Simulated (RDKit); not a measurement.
Geometry relaxation, with input and output: CH2F3Ge (charge −1)

CH2F3Ge, charge −1, SMILES F[C](F)(F)[GeH2-], computed with UFF (RDKit 2026.09.1).

The geometry comes from this level: GFN2-xTB.

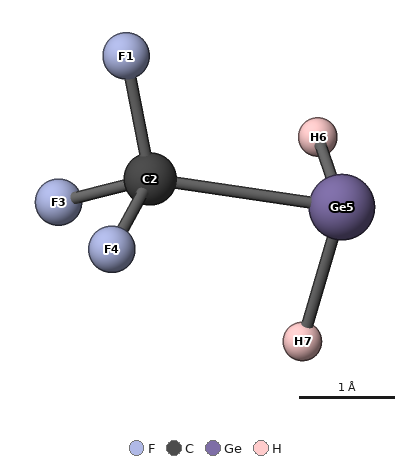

**Figure 1.** The input geometry (ball-and-stick view, seen at a tilt; atoms are numbered from 1 in the order of the input). Sticks mark near contacts. Bond lengths as drawn: C–F 1.36 to 1.38 Å, C–Ge 2.08 Å and Ge–H 1.64 Å.

**Input file (run.py)**
```python
import json
import numpy as np
from rdkit import Chem
from rdkit.Chem import AllChem
from rdkit.Chem import rdDetermineBonds

mol = Chem.MolFromXYZFile("mol.xyz")
rdDetermineBonds.DetermineBonds(mol, charge=-1)
print("perceived SMILES:", Chem.MolToSmiles(Chem.RemoveHs(mol)))
symbols = [a.GetSymbol() for a in mol.GetAtoms()]
start = mol.GetConformer().GetPositions().copy()

ff = AllChem.UFFGetMoleculeForceField(mol)
e0 = ff.CalcEnergy()
print(f"start   E = {e0:.5f} kcal/mol")
path, flag, n = [], 1, 0
while flag and n < 2000:
    flag = ff.Minimize(maxIts=20, forceTol=0.0001)
    n += 20
    path.append((n, ff.CalcEnergy(), mol.GetConformer().GetPositions().tolist()))
    print(f"{n:5d}   E = {path[-1][1]:.5f} kcal/mol")
print("converged" if flag == 0 else "iteration limit reached")
final = mol.GetConformer().GetPositions()
for a, p in zip(symbols, final):
    print(f"{a:<2} {p[0]:11.5f} {p[1]:11.5f} {p[2]:11.5f}")
print(f"energy gained {e0 - path[-1][1]:.4f} kcal/mol")
json.dump(dict(symbols=symbols, start=start.tolist(), start_energy=e0, energy=path[-1][1], final=final.tolist(), path=path, success=flag == 0), open("results.json", "w"))
```

**File mol.xyz**
```
7

F      0.239630    -0.893180     1.614590
C      0.253590    -0.596130     0.267240
F     -0.721610    -1.394610    -0.248650
F      1.423040    -1.188970    -0.163420
Ge     0.260310     1.460320    -0.072150
H     -1.348320     1.463020     0.242080
H     -0.106640     1.149540    -1.639680
```

Machine: 1 thread of Intel Xeon (Granite Rapids), 192 GiB of memory available, shared host.

Launch command:
```bash
python run.py
```

**Output**
```
perceived SMILES: F[C](F)(F)[GeH2-]
start   E = 25.73871 kcal/mol
   20   E = -0.21628 kcal/mol
   40   E = -0.21629 kcal/mol
converged
F      0.23231    -0.85928     1.66333
C      0.25877    -0.71124     0.29006
F     -0.77242    -1.43901    -0.27163
F      1.46635    -1.17003    -0.19958
Ge     0.04746     1.16793    -0.16338
H     -1.30850     1.68016     0.38566
H      0.07603     1.33146    -1.70445
energy gained 25.9550 kcal/mol
```

**Trajectory as extended XYZ (Å, eV, eV/Å), 2 frames, from step=20 to step=40**
```
7
Properties=species:S:1:pos:R:3 step=20 energy=-0.00938
F     0.2321   -0.8593    1.6633
C     0.2588   -0.7113    0.2900
F    -0.7723   -1.4390   -0.2718
F     1.4665   -1.1700   -0.1994
Ge    0.0475    1.1679   -0.1635
H    -1.3083    1.6803    0.3859
H     0.0758    1.3314   -1.7046
7
Properties=species:S:1:pos:R:3 step=40 energy=-0.00938
F     0.2323   -0.8593    1.6633
C     0.2588   -0.7112    0.2901
F    -0.7724   -1.4390   -0.2716
F     1.4664   -1.1700   -0.1996
Ge    0.0475    1.1679   -0.1634
H    -1.3085    1.6802    0.3857
H     0.0760    1.3315   -1.7045
```

**Summary**

- outcome: converged
- total energy: −0.000345 hartree
- peak memory: 0.073 GiB

The RDKit run behind this (7 atoms in its input) took 0.12 s of wall time on one thread of Intel Xeon 6975P-C (Granite Rapids). The machine was shared, so the time is rough.
